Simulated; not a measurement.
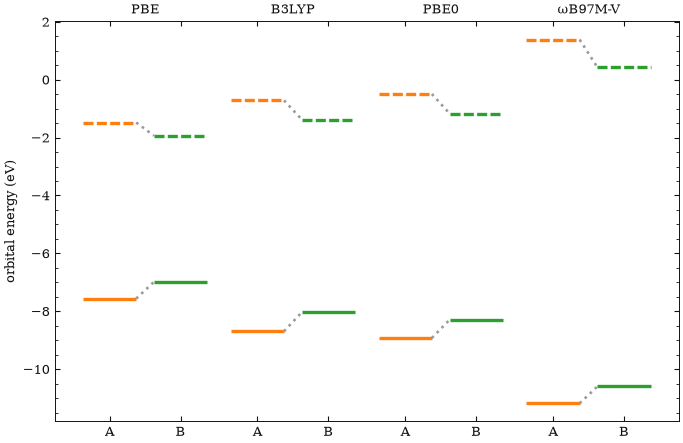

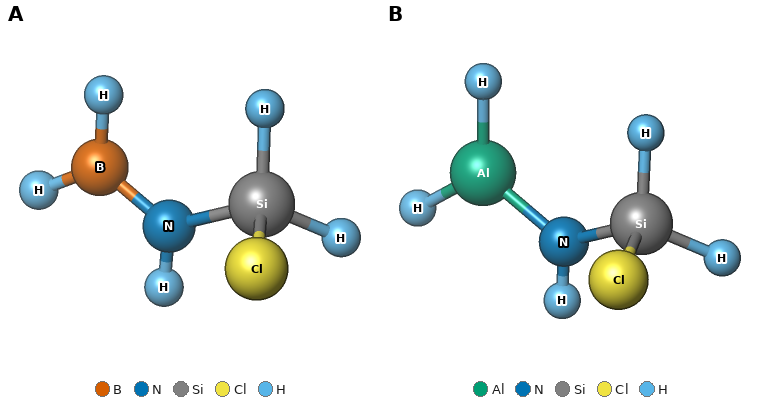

One change: A, BSiNH₅Cl (SMILES BN[SiH2]Cl), becomes B, AlSiNH₅Cl (SMILES [AlH2][NH][SiH2]Cl). BH₂ on N is replaced by AlH₂. HOMO (solid) and LUMO (dashed) computed in def2-TZVPP at PBE0-D4/def2-TZVP geometries, both minima by their frequencies, gas phase. Empty levels above zero depend strongly on the basis.

What does the change do to HOMO and LUMO?

PBE: the HOMO rises by 0.58 eV, the LUMO falls by 0.46 eV, and the separation goes from 6.08 to 5.05 eV. B3LYP: the HOMO rises by 0.66 eV, the LUMO falls by 0.66 eV, and the separation goes from 7.98 to 6.66 eV. PBE0: the HOMO rises by 0.63 eV, the LUMO falls by 0.68 eV, and the separation goes from 8.43 to 7.13 eV. ωB97M-V: the HOMO rises by 0.58 eV, the LUMO falls by 0.96 eV, and the separation goes from 12.57 to 11.02 eV.

Do the functionals agree on the effect?

They agree on the direction for both levels; the HOMO shift lies between 0.58 and 0.66 eV and the LUMO shift between −0.96 and −0.46 eV, while the separations themselves differ by up to 6.5 eV between functionals.

Note: one conformer of each flexible molecule.
